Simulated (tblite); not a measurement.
## Geometry relaxation, with input and output: NiN$_{3}$H$_{15}$O$_{3}$ (charge +2) (part 1 of 2)

- system: NiN$_{3}$H$_{15}$O$_{3}$, charge +2, multiplicity 3
- method: GFN1-xTB, R-SCC (tblite 0.8.0)

The geometry comes from this level: GFN2-xTB.

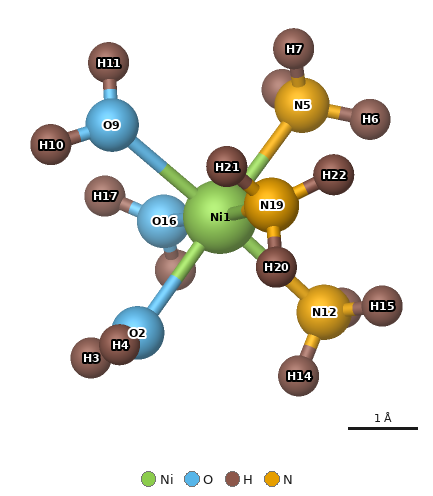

*The input geometry (ball-and-stick view, seen at an oblique angle; atoms are numbered from 1 in the order of the input). Sticks mark near contacts.*

Bond lengths as drawn: H–N 1.02 Å, H–O 0.96 Å, Ni–O 2.16 Å and N–Ni 2.13 Å.

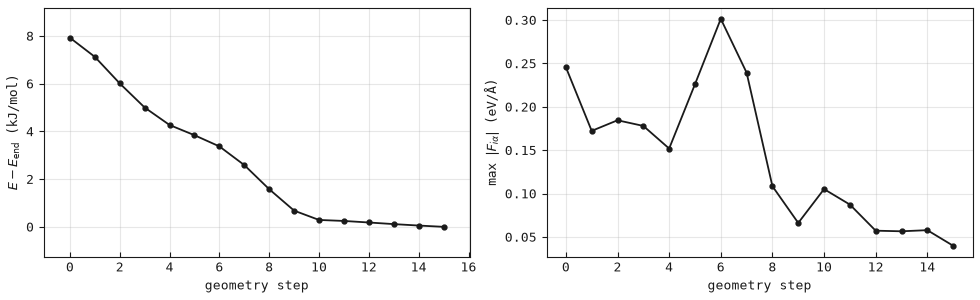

*Progress of the relaxation, step by step (steps are counted from 0).*

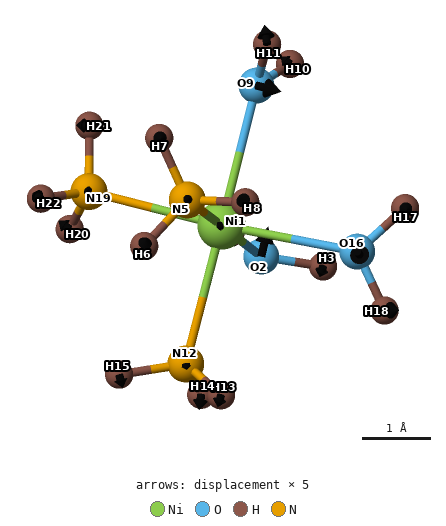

*The starting structure with the displacements as black arrows, magnified 5 times (ball-and-stick view, seen at a tilt). The two geometries are laid on each other by the best rigid fit.*

The atom that moves furthest after the best rigid fit is O2 (0.092 Å). By element the largest moves are O 0.092 Å, H 0.064 Å, N 0.019 Å, Ni 0.018 Å. Distances before and after: Ni1–O9 2.159 → 2.166 Å, Ni1–N12 2.130 → 2.137 Å, Ni1–O16 2.159 → 2.164 Å. Among the angles that change: Ni1–O2–H4 122.9° → 128.1°, Ni1–O16–H18 123.6° → 128.6°, O2–Ni1–O16 90.2° → 87.3°. Over 15 geometry steps the energy falls by 7.92 kJ/mol. Largest force component: 0.25 eV/Å at the start, 0.04 eV/Å at the end. (Atoms are counted from 1 in the order of the input.)

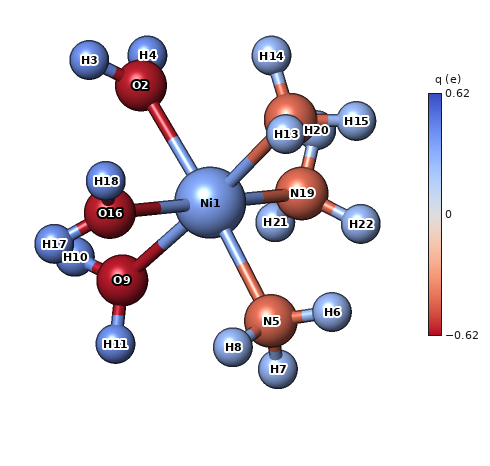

*Mulliken charges, as the colour of each atom (ball-and-stick view, seen on its broad side; atoms are numbered from 1 in the order of the input).*

By element: Ni +0.34, O −0.59, H +0.25 to +0.41 and N −0.43 e.

The input and output of the run follow.

**Input (run.py)**
```python
import json
import numpy as np
from ase import Atoms
from ase.units import Bohr
from tblite.ase import TBLite
from ase.units import kJ, mol as mol_
from ase.units import Debye
from ase.optimize import FIRE

system = Atoms(["Ni", "O", "H", "H", "N", "H", "H", "H", "O", "H", "H", "N", "H", "H", "H", "O", "H", "H", "N", "H", "H", "H"], positions=Bohr * np.array([
    [0.104256, 0.113875, 0.108508],
    [0.011943, 0.195039, 4.187879],
    [0.214352, 1.726756, 5.146537],
    [0.631528, -1.169514, 5.215606],
    [0.078953, 0.209495, -3.916495],
    [-1.544832, -0.449868, -4.700165],
    [1.534987, -0.783235, -4.679208],
    [0.270684, 2.046252, -4.450796],
    [4.183022, 0.111834, 0.169093],
    [5.169913, 0.455707, 1.657044],
    [5.194007, 0.574363, -1.268838],
    [-3.918272, 0.023905, 0.233287],
    [-4.706174, 1.526426, -0.666204],
    [-4.436605, 0.103746, 2.083045],
    [-4.688429, -1.568170, -0.513231],
    [0.133717, 4.192301, 0.013530],
    [1.643533, 5.169686, 0.280870],
    [-1.273203, 5.221483, 0.530238],
    [0.294230, -3.906706, 0.126876],
    [-0.655622, -4.656701, 1.617776],
    [2.143214, -4.405651, 0.292567],
    [-0.385221, -4.731024, -1.467901],
]))
start = system.get_positions()

system.calc = TBLite(method="GFN1-xTB", charge=2, multiplicity=3, verbosity=0)
opt = FIRE(system, trajectory="opt.traj", logfile="-")
done = opt.run(fmax=0.05, steps=300)
print("converged:", done, "after", opt.nsteps, "steps")
print(f"Energy: {system.get_potential_energy() / (kJ / mol_):.6f} kJ/mol")
print(f"Dipole: {np.linalg.norm(system.get_dipole_moment()) / Debye:.4f} D")
for a, q in zip(system, system.get_charges()):
    print(f"{a.symbol}{a.index + 1} {q:+.4f}")
print("Final positions (angstrom):")
for a in system:
    print(f"{a.symbol:<2} {a.x:12.6f} {a.y:12.6f} {a.z:12.6f}")
print(f"largest displacement {np.linalg.norm(system.positions - start, axis=1).max():.4f} angstrom")
json.dump(dict(energy=system.get_potential_energy(), forces=system.get_forces().tolist(), dipole=system.get_dipole_moment().tolist(), charges=system.get_charges().tolist(),
               symbols=system.get_chemical_symbols(), start=start.tolist(), final=system.positions.tolist(), success=bool(done)), open("results.json", "w"))
```

Launched with:
```bash
python run.py
```

**Output**
```
Step     Time          Energy          fmax
FIRE:    0 19:38:48     -954.022312        0.274852
FIRE:    1 19:38:48     -954.030611        0.203337
FIRE:    2 19:38:48     -954.042143        0.187457
FIRE:    3 19:38:48     -954.052617        0.178265
FIRE:    4 19:38:48     -954.060208        0.152399
FIRE:    5 19:38:48     -954.064647        0.232483
FIRE:    6 19:38:48     -954.069506        0.303122
FIRE:    7 19:38:48     -954.077624        0.239621
FIRE:    8 19:38:48     -954.088099        0.126060
FIRE:    9 19:38:48     -954.097411        0.080795
FIRE:   10 19:38:48     -954.101452        0.122472
FIRE:   11 19:38:48     -954.101884        0.103962
FIRE:   12 19:38:48     -954.102558        0.075197
FIRE:   13 19:38:48     -954.103255        0.061138
FIRE:   14 19:38:48     -954.103882        0.063337
FIRE:   15 19:38:48     -954.104440        0.042487
converged: True after 15 steps
Energy: -92057.084483 kJ/mol
Dipole: 2.0926 D
Ni1 +0.3373
O2 -0.5909
H3 +0.4062
H4 +0.4039
N5 -0.4290
H6 +0.2517
H7 +0.2539
H8 +0.2584
O9 -0.5911
H10 +0.4063
H11 +0.4037
N12 -0.4289
H13 +0.2545
H14 +0.2583
H15 +0.2514
O16 -0.5909
H17 +0.4060
H18 +0.4040
N19 -0.4290
H20 +0.2543
H21 +0.2582
H22 +0.2516
Final positions (angstrom):
Ni     0.045404     0.049477     0.046417
O      0.097663     0.103739     2.209384
H      0.082093     0.905657     2.741567
H      0.305005    -0.612677     2.816140
N      0.046148     0.119243    -2.088715
H     -0.800296    -0.225922    -2.523020
H      0.807136    -0.396702    -2.512217
H      0.148410     1.077479    -2.400545
O      2.208811     0.142175     0.079286
H      2.750382     0.209102     0.872180
H      2.806159     0.278577    -0.661606
N     -2.089456     0.017654     0.132102
H     -2.525809     0.801681    -0.336511
H     -2.395010     0.061732     1.096802
H     -2.516378    -0.812961    -0.257787
O      0.064396     2.213272     0.094091
H      0.861600     2.752056     0.116513
H     -0.667617     2.816505     0.251124
N      0.162784    -2.083394     0.072361
H     -0.329650    -2.503324     0.850796
H      1.128822    -2.374562     0.161088
H     -0.190606    -2.538809    -0.759440
largest displacement 0.0916 angstrom
```

**Trajectory as extended XYZ (Å, eV, eV/Å), 16 frames, from step=0 to step=15**
```
22
Properties=species:S:1:pos:R:3:forces:R:3 step=0 energy=-954.02231
Ni    0.0552    0.0603    0.0574   -0.0882  -0.0914  -0.0912
O     0.0063    0.1032    2.2161    0.1589   0.0146  -0.1524
H     0.1134    0.9138    2.7234   -0.0421  -0.0653   0.1022
H     0.3342   -0.6189    2.7600   -0.0495   0.0592   0.1470
N     0.0418    0.1109   -2.0725    0.0189   0.0309   0.0974
H    -0.8175   -0.2381   -2.4872    0.2161   0.0997  -0.0649
H     0.8123   -0.4145   -2.4761   -0.1851   0.1611  -0.0752
H     0.1432    1.0828   -2.3553   -0.0104  -0.2412  -0.1172
O     2.2136    0.0592    0.0895   -0.1348   0.1459  -0.0108
H     2.7358    0.2412    0.8769    0.0939  -0.0465  -0.0643
H     2.7485    0.3039   -0.6714    0.1406  -0.0407   0.0764
N    -2.0735    0.0126    0.1235    0.1003   0.0246   0.0337
H    -2.4904    0.8077   -0.3525   -0.0718  -0.1954   0.1481
H    -2.3478    0.0549    1.1023   -0.1233   0.0029  -0.2456
H    -2.4810   -0.8298   -0.2716   -0.0676   0.2092   0.1143
O     0.0708    2.2185    0.0072   -0.0137  -0.1305   0.1608
H     0.8697    2.7357    0.1486   -0.0663   0.0967  -0.0469
H    -0.6737    2.7631    0.2806    0.0771   0.1276  -0.0545
N     0.1557   -2.0673    0.0671    0.0212   0.1016   0.0258
H    -0.3469   -2.4642    0.8561    0.1570  -0.0820  -0.1890
H     1.1341   -2.3314    0.1548   -0.2370  -0.1191  -0.0051
H    -0.2039   -2.5036   -0.7768    0.1056  -0.0619   0.2114
22
Properties=species:S:1:pos:R:3:forces:R:3 step=1 energy=-954.03061
Ni    0.0543    0.0593    0.0565   -0.0798  -0.0824  -0.0828
O     0.0079    0.1034    2.2146    0.1723   0.0086  -0.1014
H     0.1130    0.9131    2.7245   -0.0469  -0.0737   0.0814
H     0.3337   -0.6183    2.7614   -0.0600   0.0727   0.1211
N     0.0420    0.1112   -2.0715    0.0054   0.0029   0.1210
H    -0.8153   -0.2371   -2.4879    0.1622   0.0780  -0.0747
H     0.8104   -0.4129   -2.4769   -0.1279   0.1219  -0.0877
H     0.1431    1.0804   -2.3564   -0.0014  -0.1531  -0.1261
O     2.2122    0.0606    0.0894   -0.0923   0.1552  -0.0088
H     2.7367    0.2407    0.8762    0.0733  -0.0520  -0.0718
H     2.7500    0.3035   -0.6707    0.1223  -0.0462   0.0811
N    -2.0725    0.0129    0.1238    0.1228   0.0095   0.0015
H    -2.4911    0.8058   -0.3511   -0.0854  -0.1354   0.1123
H    -2.3490    0.0549    1.0998   -0.1318   0.0073  -0.1547
H    -2.4817   -0.8277   -0.2705   -0.0756   0.1587   0.0904
O     0.0706    2.2172    0.0088   -0.0014  -0.0932   0.1663
H     0.8691    2.7367    0.1482   -0.0762   0.0753  -0.0519
H    -0.6730    2.7644    0.2800    0.0739   0.1152  -0.0570
N     0.1559   -2.0663    0.0674   -0.0029   0.1226   0.0056
H    -0.3454   -2.4650    0.8542    0.1176  -0.0953  -0.1280
H     1.1318   -2.3326    0.1548   -0.1522  -0.1252   0.0026
H    -0.2028   -2.5042   -0.7747    0.0839  -0.0711   0.1616
22
Properties=species:S:1:pos:R:3:forces:R:3 step=2 energy=-954.04214
Ni    0.0526    0.0576    0.0548   -0.0623  -0.0642  -0.0654
O     0.0113    0.1036    2.2121    0.1845   0.0040  -0.0329
H     0.1121    0.9117    2.7263   -0.0532  -0.0760   0.0519
H     0.3326   -0.6169    2.7641   -0.0694   0.0778   0.0887
N     0.0422    0.1115   -2.0693   -0.0072  -0.0240   0.1357
H    -0.8116   -0.2353   -2.4893    0.0720   0.0406  -0.0873
H     0.8073   -0.4100   -2.4785   -0.0389   0.0591  -0.1015
H     0.1430    1.0765   -2.3589    0.0109  -0.0272  -0.1304
O     2.2100    0.0637    0.0892   -0.0338   0.1639  -0.0076
H     2.7384    0.2397    0.8748    0.0454  -0.0582  -0.0711
H     2.7526    0.3026   -0.6691    0.0975  -0.0519   0.0776
N    -2.0702    0.0132    0.1241    0.1362  -0.0050  -0.0292
H    -2.4927    0.8025   -0.3485   -0.1008  -0.0423   0.0548
H    -2.3516    0.0550    1.0959   -0.1352   0.0128  -0.0257
H    -2.4831   -0.8241   -0.2684   -0.0862   0.0726   0.0485
O     0.0705    2.2149    0.0121    0.0083  -0.0403   0.1707
H     0.8676    2.7384    0.1472   -0.0770   0.0474  -0.0574
H    -0.6715    2.7668    0.2789    0.0634   0.0959  -0.0594
N     0.1561   -2.0640    0.0677   -0.0257   0.1339  -0.0135
H    -0.3426   -2.4668    0.8511    0.0558  -0.1092  -0.0354
H     1.1279   -2.3350    0.1547   -0.0299  -0.1259   0.0129
H    -0.2009   -2.5055   -0.7710    0.0457  -0.0840   0.0762
22
Properties=species:S:1:pos:R:3:forces:R:3 step=3 energy=-954.05262
Ni    0.0503    0.0552    0.0524   -0.0353  -0.0368  -0.0384
O     0.0167    0.1038    2.2094    0.1780   0.0068   0.0074
H     0.1106    0.9094    2.7286   -0.0565  -0.0525   0.0315
H     0.3307   -0.6147    2.7677   -0.0644   0.0495   0.0750
N     0.0423    0.1114   -2.0656   -0.0025  -0.0137   0.0864
H    -0.8073   -0.2332   -2.4917   -0.0171   0.0019  -0.0884
H     0.8041   -0.4068   -2.4813    0.0374   0.0014  -0.0972
H     0.1431    1.0727   -2.3628    0.0177   0.0588  -0.1100
O     2.2075    0.0685    0.0889    0.0042   0.1593  -0.0097
H     2.7405    0.2380    0.8727    0.0278  -0.0589  -0.0433
H     2.7562    0.3012   -0.6666    0.0827  -0.0509   0.0503
N    -2.0664    0.0135    0.1240    0.0863  -0.0006  -0.0170
H    -2.4954    0.7990   -0.3454   -0.0975   0.0373   0.0017
H    -2.3556    0.0553    1.0920   -0.1134   0.0154   0.0603
H    -2.4855   -0.8199   -0.2660   -0.0869  -0.0155   0.0034
O     0.0705    2.2124    0.0172    0.0016  -0.0024   0.1648
H     0.8653    2.7405    0.1455   -0.0475   0.0313  -0.0583
H    -0.6693    2.7702    0.2771    0.0386   0.0801  -0.0573
N     0.1559   -2.0603    0.0678   -0.0153   0.0832  -0.0065
H    -0.3395   -2.4699    0.8478    0.0015  -0.1026   0.0395
H     1.1241   -2.3389    0.1549    0.0559  -0.1039   0.0182
H    -0.1986   -2.5078   -0.7666    0.0047  -0.0872  -0.0124
22
Properties=species:S:1:pos:R:3:forces:R:3 step=4 energy=-954.06021
Ni    0.0477    0.0525    0.0496   -0.0019  -0.0034  -0.0047
O     0.0240    0.1042    2.2071    0.1519   0.0106   0.0061
H     0.1085    0.9067    2.7311   -0.0552  -0.0003   0.0281
H     0.3281   -0.6120    2.7719   -0.0453  -0.0084   0.0839
N     0.0424    0.1112   -2.0610    0.0149   0.0269  -0.0556
H    -0.8036   -0.2313   -2.4951   -0.0606  -0.0194  -0.0628
H     0.8016   -0.4038   -2.4852    0.0647  -0.0252  -0.0618
H     0.1434    1.0701   -2.3679    0.0155   0.0670  -0.0600
O     2.2054    0.0752    0.0885    0.0100   0.1396  -0.0139
H     2.7428    0.2357    0.8701    0.0252  -0.0534   0.0094
H     2.7607    0.2991   -0.6637    0.0832  -0.0420   0.0001
N    -2.0617    0.0137    0.1237   -0.0557   0.0164   0.0299
H    -2.4993    0.7964   -0.3427   -0.0621   0.0659  -0.0234
H    -2.3609    0.0558    1.0894   -0.0619   0.0137   0.0661
H    -2.4890   -0.8163   -0.2637   -0.0623  -0.0608  -0.0230
O     0.0705    2.2101    0.0243   -0.0136   0.0095   0.1466
H     0.8626    2.7429    0.1432    0.0065   0.0293  -0.0543
H    -0.6668    2.7745    0.2747   -0.0021   0.0748  -0.0487
N     0.1555   -2.0557    0.0678    0.0233  -0.0568   0.0200
H    -0.3366   -2.4741    0.8454   -0.0219  -0.0642   0.0621
H     1.1215   -2.3438    0.1553    0.0672  -0.0551   0.0158
H    -0.1965   -2.5111   -0.7629   -0.0198  -0.0647  -0.0599
22
Properties=species:S:1:pos:R:3:forces:R:3 step=5 energy=-954.06465
Ni    0.0453    0.0501    0.0471    0.0286   0.0275   0.0265
O     0.0331    0.1046    2.2051    0.1263   0.0037   0.0048
H     0.1056    0.9042    2.7339   -0.0522   0.0505   0.0266
H     0.3250   -0.6097    2.7771   -0.0293  -0.0550   0.0879
N     0.0427    0.1115   -2.0577    0.0198   0.0458  -0.2255
H    -0.8013   -0.2298   -2.4992   -0.0497  -0.0176  -0.0175
H     0.8005   -0.4015   -2.4897    0.0523  -0.0233  -0.0120
H     0.1439    1.0688   -2.3734    0.0105   0.0449  -0.0080
O     2.2036    0.0834    0.0880    0.0141   0.1181  -0.0163
H     2.7452    0.2328    0.8680    0.0209  -0.0475   0.0550
H     2.7660    0.2966   -0.6611    0.0840  -0.0327  -0.0451
N    -2.0584    0.0141    0.1239   -0.2260   0.0182   0.0513
H    -2.5038    0.7951   -0.3406   -0.0118   0.0541  -0.0226
H    -2.3666    0.0564    1.0881   -0.0093   0.0112   0.0435
H    -2.4931   -0.8140   -0.2620   -0.0171  -0.0502  -0.0218
O     0.0703    2.2082    0.0329   -0.0153   0.0186   0.1249
H     0.8602    2.7455    0.1403    0.0481   0.0222  -0.0503
H    -0.6645    2.7795    0.2718   -0.0442   0.0745  -0.0375
N     0.1555   -2.0525    0.0681    0.0447  -0.2235   0.0280
H    -0.3344   -2.4789    0.8443   -0.0212  -0.0144   0.0493
H     1.1201   -2.3491    0.1559    0.0467  -0.0047   0.0111
H    -0.1949   -2.5152   -0.7606   -0.0199  -0.0202  -0.0522
```

Run time: the tblite run behind this (22 atoms in its input) took 1 s on one thread of Intel Xeon at 2.7 GHz. The host was shared with other jobs, which can slow a run.
